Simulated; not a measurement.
## SiC/AlN/ZrB2: a contact from a semiconductor to a metal

Wanted: barrier heights, local density of states and T(E) for SiC/AlN/ZrB2. The semiconductor is SiC zinc blende(111), undoped, with its far face capped by hydrogen, and the metal is ZrB2 AlB2(0001), with AlN zinc blende(111) between them (whole bilayers). After relaxation the nearest pair at the metal is Zr–Al at 3.28 Å, at a slant. The common net has a side of 3.104 Å, which strains the semiconductor by +0.2 %, the layer between by -0.2 % and the metal by -2.4 %, against typed lattice constants near PBE's. The first steps treat the bulk crystals alone.

Calculated with an electronic-structure code; PBE DFT, plane waves, PAW files, in the first sound run; inputs show where later runs differ.

## 1. Starting point

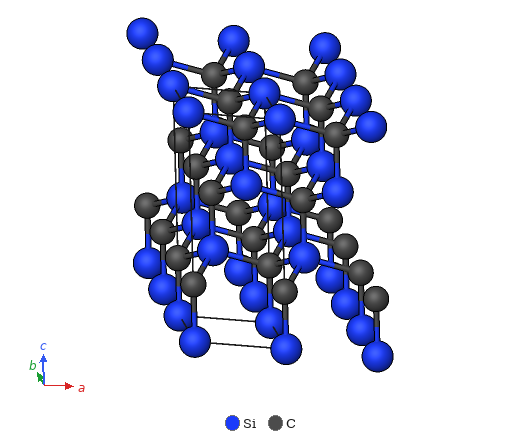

Start, viewed slightly off an axis; silicon blue, carbon dark grey. 2×3×1 cells are drawn. Bonds to atoms that aren't drawn are left out. Some periodic images of atoms are drawn too.

## 2. The strained electrode, 6 atoms, electrode SiC zinc blende(111)

The electrode is held to the junction's net and relaxed along the normal; its spacing is used for the ideal lead layers.

input.yaml

```yaml
crystal:
  lattice:
    - [3.104, 0.0, 0.0]
    - [-1.552, 2.6881428533, 0.0]
    - [0.0, 0.0, 7.574599]
  atoms:
    - { symbol: Si, position: [0.0, 0.0, 0.0] }
    - { symbol: C, position: [0.0, 0.0, 0.25] }
    - { symbol: Si, position: [0.3333333333, 0.6666666667, 0.3333333333] }
    - { symbol: C, position: [0.3333333333, 0.6666666667, 0.5833333333] }
    - { symbol: Si, position: [0.6666666667, 0.3333333333, 0.6666666667] }
    - { symbol: C, position: [0.6666666667, 0.3333333333, 0.9166666667] }
kpoints:
  mp_grid: { grid: [12, 12, 4] }
scf:
  occupations: { method: fermi_dirac, width: 0.1 }
  max_iter: 150
hamiltonian:
  xc: pbe
relax:
  f_tol: 0.01
  max_steps: 40
  cell: { fix: [a, b, angles] }
```

Run with:

```sh
$ dft run input.yaml --threads 4 --pin off --max-ram 16384MiB --backend cpu --events-out ev --progress --plain --runs-dir out
```

Numbers of over 12 decimals in the logs are rounded to 6 here.

The log of the run:

```text
Engine: dft, aarch64-unknown-linux-gnu
Pseudopotentials: kind: paw
Pseudopotential: Si, paw, valence charge 4, recommended cutoff 420 eV (normal), Si.paw
Pseudopotential: C, paw, valence charge 4, recommended cutoff 420 eV (normal), C.paw
Functional definition: PBE
  parameter kappa = 0.804
  parameter beta = 0.066725
  exchange = pbe_x(kappa = kappa, mu = beta*pi^2/3)
  correlation = pbe_c(beta = beta)
Crystal: 6 atoms, lattice volume = 63.202 Å³
Basis set: ecut = 420 eV, 1249 PW (Γ), exchange–correlation on 48×48×108 points (8 copies of the dense FFT grid, shifted against one another)
Bands: 18, of which v1, the nominal top of the filled ones, is band 12 counted from 1 (11 counted from 0)
Symmetry: 18 space group operations
Space group: R3m (ITA 160), of the structure as read, at distance tolerance 4.0e-5 Å
k-points: 69 of 576 (time reversal used)
Non-local potential: Si, projectors of the file, l = 0: 2, l = 1: 2, l = 2: 2
Non-local potential: C, projectors of the file, l = 0: 2, l = 1: 2, l = 2: 1
PAW form: soft (Blöchl's): semilocal exchange-correlation on the pseudo side does not see the compensation charge
PAW one-centre angular grid: Si, 110 points (default); XC on 64 Gauss nodes
PAW one-centre angular grid: C, 110 points (default); XC on 64 Gauss nodes
Initial density: superposition of atomic densities (neutral atoms: chi_scale 0, normalization atom), corrected by the library's trained network
Initial wavefunctions: pseudopotential atomic-orbital guess
Functional: x = pbe(κ = 0.804, μ = 0.219515), c = pbe(β = 0.066725)
SCF iter   1: F=—  HF=-2661.479238 eV  |F-HF|=—  |Δ(HF+E_count)|=         —  Δρ=2.41e-3  dr2=3.92e-3  ethr=1.77e-3  ⟨swp⟩=5.8  Hψ=7145  notcnv=0
preconditioner: auto → none  [insulator: Δε(μ)=1.336 eV  Ē_g=11.832 eV  σ=0.100 eV  W_gap=1.00  n_scr=4 (ndim 8)  ℏωp=22.9 eV  f_vac=0.000  D(μ)=0.00/eV (n_scr^D=0)  ε∞_Penn≈4.7]
SCF iter   2: F=—  HF=-2661.479205 eV  |F-HF|=—  |Δ(HF+E_count)|=   3.32e-5  Δρ=5.54e-4  dr2=5.97e-5  ethr=1.63e-5  ⟨swp⟩=2.3  Hψ=2599  notcnv=0
SCF iter   3: F=—  HF=-2661.479366 eV  |F-HF|=—  |Δ(HF+E_count)|=   1.61e-4  Δρ=2.58e-4  dr2=1.22e-5  ethr=2.49e-7  ⟨swp⟩=2.8  Hψ=1994  notcnv=0
iter 4 did not close the SCF: its close was put off for the readings that it lacked (scf_convergence_deferred on its scf_iter line)
SCF iter   4: F=-2661.479412 eV  HF=-2661.479412 eV  |F-HF|=1.92e-7  |Δ(HF+E_count)|=   4.62e-5  Δρ=1.37e-5  dr2=5.27e-8  ethr=5.10e-8  ⟨swp⟩=2.0  Hψ=1944  notcnv=0
iter 5 did not close the SCF: its close was put off for the readings that it lacked (scf_convergence_deferred on its scf_iter line)
SCF iter   5: F=-2661.479412 eV  HF=-2661.479412 eV  |F-HF|=7.80e-10  |Δ(HF+E_count)|=   2.17e-7  Δρ=1.49e-6  dr2=8.94e-10  ethr=2.20e-10  ⟨swp⟩=2.0  Hψ=1973  notcnv=0
SCF iter   6: F=-2661.479412 eV  HF=-2661.479412 eV  |F-HF|=2.91e-11  |Δ(HF+E_count)|=  9.09e-10  Δρ=2.19e-7  dr2=1.73e-11  ethr=3.73e-12  ⟨swp⟩=1.4  Hψ=3481  notcnv=0
SCF 1 converged in 6 iterations: F = -2661.479412 eV  dr2 = 1.73e-11
  greatest PAW one-centre occupation: 0.643 electrons in one spin orbital (limit 2), on the C atom at site 5 (counted from 0), in its partial waves of l = 0
relax step   1: F+E_penalty+E_count = -2661.47941226 eV  Δ(F+E_penalty+E_count) = +0.000e0 eV  max|allowed force component| = 3.297e-2 eV/Å  Δτ_max = 0.0000 Å  P = -0.643 GPa  Ω = 63.202 Å³  fix = [a, b, alpha, beta, gamma]  reactions: a -1.300, b -1.300 GPa  (6 SCF iters, dr2 threshold 1.00e-7 eV, accepted)
Crystal: 6 atoms, lattice volume = 63.246 Å³
Initial density: handed on by an earlier stage of this run
Initial wavefunctions: those handed on with the density
iter 1 solved again at ethr=1.18e-7 eV; its pass at ethr=3.10e-3 eV (dr2=2.83e-5 eV) is discarded
SCF iter   1: F=—  HF=-2661.479454 eV  |F-HF|=—  |Δ(HF+E_count)|=         —  Δρ=2.10e-4  dr2=3.05e-5  ethr=1.18e-7  ⟨swp⟩=2.8  Hψ=6958  notcnv=0
preconditioner: auto → none  [insulator: Δε(μ)=1.362 eV  Ē_g=11.836 eV  σ=0.100 eV  W_gap=1.00  n_scr=4 (ndim 8)  ℏωp=22.9 eV  f_vac=0.000  D(μ)=0.00/eV (n_scr^D=0)  ε∞_Penn≈4.7]
SCF iter   2: F=—  HF=-2661.479466 eV  |F-HF|=—  |Δ(HF+E_count)|=   1.20e-5  Δρ=5.14e-5  dr2=1.26e-6  ethr=1.18e-7  ⟨swp⟩=2.1  Hψ=1887  notcnv=0
iter 3 did not close the SCF: its close was put off for the readings that it lacked (scf_convergence_deferred on its scf_iter line)
SCF iter   3: F=-2661.479465 eV  HF=-2661.479465 eV  |F-HF|=4.11e-10  |Δ(HF+E_count)|=   3.27e-7  Δρ=1.40e-5  dr2=6.36e-8  ethr=5.26e-9  ⟨swp⟩=2.5  Hψ=2127  notcnv=0
iter 4 did not close the SCF: its close was put off for the readings that it lacked (scf_convergence_deferred on its scf_iter line)
SCF iter   4: F=-2661.479465 eV  HF=-2661.479465 eV  |F-HF|=1.09e-9  |Δ(HF+E_count)|=   4.88e-9  Δρ=2.30e-6  dr2=1.34e-9  ethr=2.65e-10  ⟨swp⟩=2.0  Hψ=2070  notcnv=0
iter 5 did not close the SCF: its close was put off for the readings that it lacked (scf_convergence_deferred on its scf_iter line)
SCF iter   5: F=-2661.479465 eV  HF=-2661.479465 eV  |F-HF|=2.96e-11  |Δ(HF+E_count)|=   1.19e-9  Δρ=2.81e-7  dr2=2.70e-11  ethr=5.57e-12  ⟨swp⟩=2.5  Hψ=2028  notcnv=0
SCF iter   6: F=-2661.479465 eV  HF=-2661.479465 eV  |F-HF|=1.36e-12  |Δ(HF+E_count)|=  3.59e-11  Δρ=4.49e-8  dr2=5.85e-13  ethr=1.00e-12  ⟨swp⟩=1.0  Hψ=2760  notcnv=0
SCF 2 converged in 6 iterations: F = -2661.479465 eV  dr2 = 5.85e-13
relax step   2: F+E_penalty+E_count = -2661.47946532 eV  Δ(F+E_penalty+E_count) = -5.305e-5 eV  max|allowed force component| = 2.638e-2 eV/Å  Δτ_max = 0.0000 Å  P = -0.792 GPa  Ω = 63.246 Å³  energy of the carried Pulay correction = -7.730e-5 eV  fix = [a, b, alpha, beta, gamma]  reactions: a -1.325, b -1.325 GPa  (6 SCF iters, dr2 threshold 6.00e-7 eV, accepted)
Crystal: 6 atoms, lattice volume = 63.262 Å³
iter 1 solved again at ethr=7.63e-8 eV; its pass at ethr=3.10e-3 eV (dr2=1.83e-5 eV) is discarded
SCF iter   1: F=—  HF=-2661.479488 eV  |F-HF|=—  |Δ(HF+E_count)|=         —  Δρ=1.90e-4  dr2=2.10e-5  ethr=7.63e-8  ⟨swp⟩=2.7  Hψ=6840  notcnv=0
preconditioner: auto → none  [insulator: Δε(μ)=1.358 eV  Ē_g=11.834 eV  σ=0.100 eV  W_gap=1.00  n_scr=4 (ndim 8)  ℏωp=22.9 eV  f_vac=0.000  D(μ)=0.00/eV (n_scr^D=0)  ε∞_Penn≈4.7]
SCF iter   2: F=—  HF=-2661.479504 eV  |F-HF|=—  |Δ(HF+E_count)|=   1.64e-5  Δρ=5.46e-5  dr2=1.26e-6  ethr=7.63e-8  ⟨swp⟩=2.4  Hψ=1956  notcnv=0
iter 3 did not close the SCF: its close was put off for the readings that it lacked (scf_convergence_deferred on its scf_iter line)
SCF iter   3: F=-2661.479504 eV  HF=-2661.479504 eV  |F-HF|=1.91e-9  |Δ(HF+E_count)|=   3.83e-7  Δρ=1.19e-5  dr2=3.87e-8  ethr=5.23e-9  ⟨swp⟩=2.7  Hψ=2033  notcnv=0
iter 4 did not close the SCF: its close was put off for the readings that it lacked (scf_convergence_deferred on its scf_iter line)
SCF iter   4: F=-2661.479504 eV  HF=-2661.479504 eV  |F-HF|=6.06e-10  |Δ(HF+E_count)|=   3.97e-9  Δρ=1.82e-6  dr2=1.49e-9  ethr=1.61e-10  ⟨swp⟩=2.1  Hψ=1993  notcnv=0
iter 5 did not close the SCF: its close was put off for the readings that it lacked (scf_convergence_deferred on its scf_iter line)
SCF iter   5: F=-2661.479504 eV  HF=-2661.479504 eV  |F-HF|=5.46e-12  |Δ(HF+E_count)|=  1.18e-10  Δρ=1.86e-7  dr2=1.18e-11  ethr=6.21e-12  ⟨swp⟩=2.0  Hψ=1878  notcnv=0
SCF iter   6: F=-2661.479504 eV  HF=-2661.479504 eV  |F-HF|=4.55e-13  |Δ(HF+E_count)|=  7.73e-12  Δρ=3.29e-8  dr2=2.42e-13  ethr=1.00e-12  ⟨swp⟩=1.0  Hψ=2760  notcnv=0
SCF 3 converged in 6 iterations: F = -2661.479504 eV  dr2 = 2.42e-13
relax step   3: F+E_penalty+E_count = -2661.47950358 eV  Δ(F+E_penalty+E_count) = -3.826e-5 eV  max|allowed force component| = 2.114e-3 eV/Å  Δτ_max = 0.0006 Å  P = -0.848 GPa  Ω = 63.262 Å³  energy of the carried Pulay correction = -1.060e-4 eV  fix = [a, b, alpha, beta, gamma]  reactions: a -1.297, b -1.297 GPa  (6 SCF iters, dr2 threshold 1.90e-7 eV, accepted)
[...]
relax step   4: F+E_penalty+E_count = -2661.47962804 eV  Δ(F+E_penalty+E_count) = -1.245e-4 eV  max|allowed force component| = 2.117e-3 eV/Å  Δτ_max = 0.0000 Å  P = -0.845 GPa  Ω = 63.262 Å³  fix = [a, b, alpha, beta, gamma]  reactions: a -1.296, b -1.296 GPa  stress off target by 5.60e-2 GPa on what of the cell is left free  SCF on the basis re-selected at this cell (its energy is not comparable with the rows above)  (8 SCF iters)
[...]
relax step   5: F+E_penalty+E_count = -2661.47961919 eV  Δ(F+E_penalty+E_count) = +8.844e-6 eV  max|allowed force component| = 4.043e-6 eV/Å  Δτ_max = 0.0000 Å  P = -0.864 GPa  Ω = 63.268 Å³  energy of the carried Pulay correction = -1.007e-5 eV  fix = [a, b, alpha, beta, gamma]  reactions: a -1.297, b -1.297 GPa  (7 SCF iters, dr2 threshold 7.83e-9 eV, accepted)
iter 1 solved again at ethr=8.09e-8 eV; its pass at ethr=3.10e-3 eV (dr2=1.94e-5 eV) is discarded
SCF iter   1: F=—  HF=-2661.479595 eV  |F-HF|=—  |Δ(HF+E_count)|=         —  Δρ=4.04e-6  dr2=4.59e-9  ethr=8.09e-8  ⟨swp⟩=3.0  Hψ=10484  notcnv=0
eigensolver tolerance schedule: the retry pair's looser diagonalisation over-reported the residual by 4227.67 of it (diagonalisation noise at 0.12 of the residual, at the tolerance the schedule requests for it); recorded, not acted on — ethr = c·dr2/N_el stays at c = 1.0e-1
preconditioner: auto → none  [insulator: Δε(μ)=1.360 eV  Ē_g=11.834 eV  σ=0.100 eV  W_gap=1.00  n_scr=4 (ndim 8)  ℏωp=22.9 eV  f_vac=0.000  D(μ)=0.00/eV (n_scr^D=0)  ε∞_Penn≈4.7]
SCF iter   2: F=—  HF=-2661.479619 eV  |F-HF|=—  |Δ(HF+E_count)|=   2.46e-5  Δρ=2.21e-6  dr2=1.74e-9  ethr=1.91e-11  ⟨swp⟩=3.0  Hψ=2822  notcnv=0
SCF iter   3: F=—  HF=-2661.479619 eV  |F-HF|=—  |Δ(HF+E_count)|=  2.03e-10  Δρ=1.42e-6  dr2=6.36e-10  ethr=7.23e-12  ⟨swp⟩=1.0  Hψ=1242  notcnv=0
SCF iter   4: F=—  HF=-2661.479619 eV  |F-HF|=—  |Δ(HF+E_count)|=  4.09e-11  Δρ=9.11e-7  dr2=2.39e-10  ethr=2.65e-12  ⟨swp⟩=1.0  Hψ=1242  notcnv=0
SCF iter   5: F=—  HF=-2661.479619 eV  |F-HF|=—  |Δ(HF+E_count)|=  1.36e-12  Δρ=6.93e-7  dr2=1.35e-10  ethr=1.00e-12  ⟨swp⟩=1.0  Hψ=1242  notcnv=0
SCF iter   6: F=—  HF=-2661.479619 eV  |F-HF|=—  |Δ(HF+E_count)|=  2.27e-12  Δρ=5.32e-7  dr2=7.95e-11  ethr=1.00e-12  ⟨swp⟩=1.0  Hψ=1242  notcnv=0
iter 7 did not close the SCF: its close was put off for the readings that it lacked (scf_convergence_deferred on its scf_iter line)
SCF iter   7: F=-2661.479619 eV  HF=-2661.479619 eV  |F-HF|=2.27e-12  |Δ(HF+E_count)|=  2.27e-12  Δρ=2.84e-7  dr2=2.27e-11  ethr=1.00e-12  ⟨swp⟩=1.0  Hψ=1242  notcnv=0
iter 8 did not close the SCF: its close was put off for the readings that it lacked (scf_convergence_deferred on its scf_iter line)
SCF iter   8: F=-2661.479619 eV  HF=-2661.479619 eV  |F-HF|=0.00e0  |Δ(HF+E_count)|=  4.55e-13  Δρ=1.03e-7  dr2=2.99e-12  ethr=1.00e-12  ⟨swp⟩=1.0  Hψ=1242  notcnv=0
iter 9 did not close the SCF: its close was put off for the readings that it lacked (scf_convergence_deferred on its scf_iter line)
SCF iter   9: F=-2661.479619 eV  HF=-2661.479619 eV  |F-HF|=0.00e0  |Δ(HF+E_count)|=    0.00e0  Δρ=3.63e-8  dr2=3.62e-13  ethr=1.00e-12  ⟨swp⟩=1.0  Hψ=1242  notcnv=0
iter 10 did not close the SCF: its close was put off for the readings that it lacked (scf_convergence_deferred on its scf_iter line)
SCF iter  10: F=-2661.479619 eV  HF=-2661.479619 eV  |F-HF|=0.00e0  |Δ(HF+E_count)|=  4.55e-13  Δρ=3.67e-10  dr2=8.08e-17  ethr=1.00e-12  ⟨swp⟩=1.0  Hψ=1242  notcnv=0
SCF iter  11: F=-2661.479619 eV  HF=-2661.479619 eV  |F-HF|=4.55e-13  |Δ(HF+E_count)|=    0.00e0  Δρ=3.93e-10  dr2=7.83e-17  ethr=1.00e-12  ⟨swp⟩=1.0  Hψ=2762  notcnv=0
SCF 6 converged in 11 iterations: F = -2661.479619 eV  dr2 = 7.83e-17
relax step   6: F+E_penalty+E_count = -2661.47961919 eV  Δ(F+E_penalty+E_count) = +1.819e-12 eV  max|allowed force component| = 4.033e-6 eV/Å  Δτ_max = 0.0000 Å  P = -0.864 GPa  Ω = 63.268 Å³  fix = [a, b, alpha, beta, gamma]  reactions: a -1.297, b -1.297 GPa  stress off target by 7.14e-4 GPa on what of the cell is left free  SCF on the basis re-selected at this cell (its energy is not comparable with the rows above)  (11 SCF iters)
basis re-selected at this cell: Δ(F+E_penalty+E_count) = +1.819e-12 eV, ΔP = +0.000 GPa vs the last step (what re-selecting the basis moved, of the pressure what is left beyond the Pulay correction that the steps carried, after the strain that the cell walked since its last selection, with what the two solves' SCF thresholds leave and, on support functions, any second-order correction that the steps lacked; it is no  [...]
SCF converged after 11 iterations
Free energy (F): -2661.479619 eV
Harris-Foulkes:  -2661.479619 eV  (|F-HF|=4.55e-13)
Internal energy: -2661.479565 eV  (E = F + TS)
E sigma→0 (E₀):  -2661.479592 eV
Entropy (-TS):   -0.000054 eV (-0.009 meV/atom)
Fermi energy:    10.023106 eV
--- Per-component energies (eV) ---
  E_band       = 81.552984
  E_kinetic    = 404.093395
  E_local      = -316.698574  (includes V_loc(G=0)·N_el)
  E_nonlocal   = 154.844029
  E_hartree    = 96.731563
  E_xc         = -315.493054
  E_vxc        = -326.785641  (∫ρ·V_xc dr)
  E_paw        = -1836.006010  (= ΣΔE_a)
  E_vpaw       = -27.363387  (= ΣTr[D̂ρ^β])
  E_aug_tail   = 0.000035  (compensation charges beyond the density's cutoff)
  E_ewald      = -848.950949
  E_smearing   = -0.000054  (= −TS)
  E_closure    = 0.000000  (closes the sum)
  Σ components = -2661.479619   (vs F -2661.479619, Δ=0.00e0)
--- Forces (eV/Å), atoms counted from 1 ---
  atom   1  Si     0.00000000     0.00000000    -0.00000399
  atom   2  C     -0.00000000    -0.00000000     0.00000408
  atom   3  Si     0.00000000     0.00000000    -0.00000399
  atom   4  C      0.00000000    -0.00000000     0.00000408
  atom   5  Si     0.00000000     0.00000000    -0.00000399
  atom   6  C     -0.00000000    -0.00000000     0.00000408
  max |Σ_I F_I| component: 2.53e-7 eV/Å
--- Stress (GPa, compression-positive) ---
       -1.296626       0.000000       0.000000
       -0.000000      -1.296626      -0.000000
        0.000000      -0.000000       0.000714
  P = ⅓ Tr σ = -0.8642 GPa (-8.642 kbar)
--- Relaxed structure (4 steps of the walk, 4 accepted, 2 SCFs on fresh bases) ---
  F+E_penalty+E_count = -2661.47961919 eV   max|allowed force component| = 4.033e-6 eV/Å   (the final SCF, on the basis selected at the relaxed cell)
  cell:  # Å, volume = 63.2680 Å³
    - [3.104000, 0, 0]
    - [-1.552000, 2.688143, 0]
    - [0, 0, 7.582462]
  atoms:
    - { symbol: Si, position: [0, 0, -8.380453960726817e-5] }
    - { symbol: C, position: [0, 0, 0.250084] }
    - { symbol: Si, position: [0.333333, 0.666667, 0.333250] }
    - { symbol: C, position: [0.333333, 0.666667, 0.583417] }
    - { symbol: Si, position: [0.666667, 0.333333, 0.666583] }
    - { symbol: C, position: [0.666667, 0.333333, 0.916750] }
```

Run time: 10 s. Hardware: 4 threads of Arm Neoverse V2, shared host; peak memory 0.43 GiB.

The steps of the relaxation:

```csv
step,energy less that of the first step (eV),largest force component (eV/Å),pressure (GPa),volume (Å³)
1,0.0000,0.0330,-0.64,63.20
2,-0.0001,0.0264,-0.79,63.25
3,-0.0001,0.0021,-0.85,63.26
4*,-0.0002,0.0021,-0.85,63.26
5,-0.0002,0.0000,-0.86,63.27
6*,-0.0002,0.0000,-0.86,63.27
```

Relaxation steps marked * repeat the geometry before them on a plane-wave basis chosen anew for their cell, so energy and pressure can jump there.

The run keeps the 18 symmetry operations that it works with, so distortions that break them were not tested.

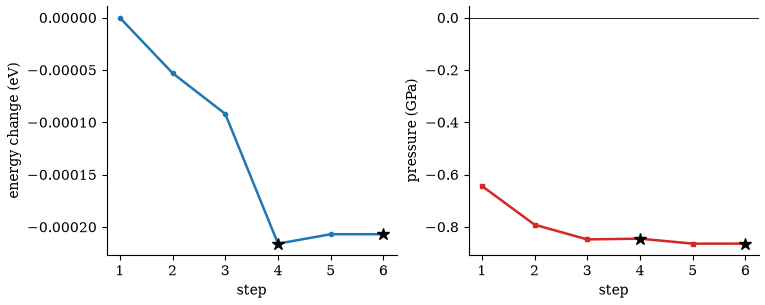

Energy and pressure along the relaxation. Stars mark steps on a basis chosen anew.

```csv
cell as run,before,after,change
a (Å),3.104,3.104,-0.0 %
b (Å),3.104,3.104,-0.0 %
c (Å),7.575,7.582,+0.1 %
volume (Å³/atom),10.53,10.54,+0.1 %
```

Final coordinates:

```cif
data_structure
_symmetry_space_group_name_H-M 'P 1'
_symmetry_Int_Tables_number 1
_cell_length_a 3.1040
_cell_length_b 3.1040
_cell_length_c 7.5825
_cell_angle_alpha 90.000
_cell_angle_beta 90.000
_cell_angle_gamma 120.000
_cell_volume 63.27
loop_
_atom_site_label
_atom_site_type_symbol
_atom_site_fract_x
_atom_site_fract_y
_atom_site_fract_z
_atom_site_occupancy
Si1 Si 0.00000 0.00000 0.99992 1
C2 C 0.00000 0.00000 0.25008 1
Si3 Si 0.33333 0.66667 0.33325 1
C4 C 0.33333 0.66667 0.58342 1
Si5 Si 0.66667 0.33333 0.66658 1
C6 C 0.66667 0.33333 0.91675 1
```

This step gave:

* free energy: -2661.4796 eV
* Fermi energy: 10.02 eV
* pressure: -0.8642 GPa

The cell grew by 0.1 % in volume.

(Continued in part 2 of 6.)

[Logs are printed without paths, hosts, clocks, repeated set-up lines and the standing remarks that a program may print on its own settings, such as how far it seeks lower states.]

[Hosts, paths, dates, database ids (printed as entryN), source tags and the programs' standing remarks are cut or masked in the printed files.]
